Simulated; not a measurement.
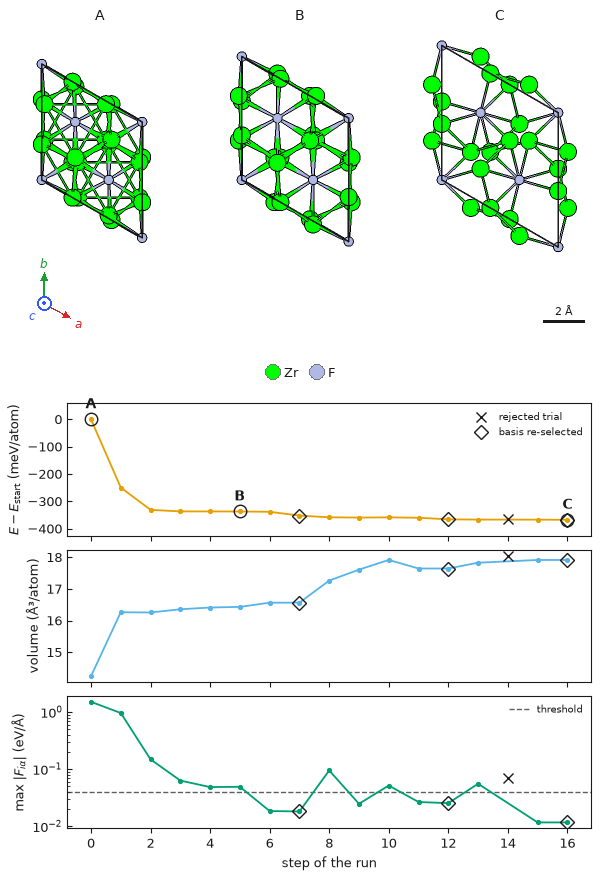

Frames of a relaxation of solid Zr3F2 (built on the corundum_167 type) (coarse preliminary run), marked on the history of the run. A ball-and-stick model of the conventional cell (3 times the calculation's cell), seen along the c axis. Lengths and directions refer to the drawn axes.

Case: anti-corundum type (R-3c, No. 167).

Method: DFT PBE, scalar-relativistic, plane waves, PAW. Settings: plane-wave cutoff 420 eV; k-point mesh 6 × 6 × 6; occupations gaussian; smearing width 0.1 eV; no spin polarisation; cell and atoms relaxed; force threshold 0.04 eV/Å; at most 70 steps.

Q: Describe the path.

A: The energy falls by 368 meV per atom in 12 accepted moves (16 points after the start). The largest force component goes from 1.5 to 0.012 eV/Å. Pressure: 24.26 GPa at the start and 0.08 GPa at the end. The line search rejected the trial step at point 14 of the run, counted from 0. At 3 points the geometry stayed and the basis and grid were re-selected for the new cell (energy shift of 14.0 meV per atom at most each time). The largest moves relative to the cell, 0.73 Å, are those of Zr atoms. Largest moves by element: Zr 0.73 Å, F 0.09 Å. Cell: a = b 5.654 → 6.556 Å (+15.9 %), c 15.436 → 14.440 Å (−6.5 %). Volume +25.8 %. Among the contacts that change: Zr–Zr 2.999 → 4.734 Å, F–Zr 2.342 → 3.063 Å, Zr–Zr 3.112 → 3.763 Å, Zr–Zr 3.238 → 3.110 Å. Near contacts open: F–Zr (2.34 → 3.06 Å), Zr–Zr (3.00 → 4.73 Å). Bond angles that change, for instance: F–Zr–F 120.4° → 151.6°, Zr–Zr–Zr 149.0° → 127.9°, Zr–Zr–Zr 140.4° → 159.8°. The space group stays R-3c (No. 167). Cost: 5.6 min on 1 thread of Arm Neoverse V2, with other jobs on the host, peak memory 0.59 GiB. Energy changes below include the shifts from bases selected anew. From step 0 to 5: Zr atoms move most (0.33 Å), volume +15.4 %, energy −337 meV per atom. From step 5 to 16: Zr atoms move most (0.36 Å), volume +9.0 %, energy −30.5 meV per atom.

| step | E − E(0), meV/atom | largest force component, eV/Å | pressure, GPa | volume, Å³/atom | note |
| --- | --- | --- | --- | --- | --- |
| 0 | 0.00 | 1.5062 | 24.26 | 14.244 |  |
| 1 | -249.49 | 0.9602 | 2.03 | 16.263 |  |
| 2 | -331.00 | 0.1482 | 1.26 | 16.255 |  |
| 3 | -336.71 | 0.0631 | 0.46 | 16.357 |  |
| 4 | -336.80 | 0.0486 | 0.08 | 16.412 |  |
| 5 | -337.04 | 0.0491 | 0.05 | 16.433 |  |
| 6 | -338.12 | 0.0185 | 0.25 | 16.565 |  |
| 7 | -352.07 | 0.0182 | 1.60 | 16.565 | same geometry, new basis |
| 8 | -358.26 | 0.0949 | 0.92 | 17.262 |  |
| 9 | -359.23 | 0.0248 | -0.08 | 17.608 |  |
| 10 | -358.50 | 0.0517 | -0.36 | 17.915 |  |
| 11 | -359.90 | 0.0266 | 0.01 | 17.644 |  |
| 12 | -365.74 | 0.0254 | 0.31 | 17.644 | same geometry, new basis |
| 13 | -366.63 | 0.0555 | 0.67 | 17.828 |  |
| 14 | -365.87 | 0.0694 | -0.98 | 18.054 | rejected |
| 15 | -366.84 | 0.0117 | 0.05 | 17.914 |  |
| 16 | -367.52 | 0.0117 | 0.08 | 17.914 | same geometry, new basis |
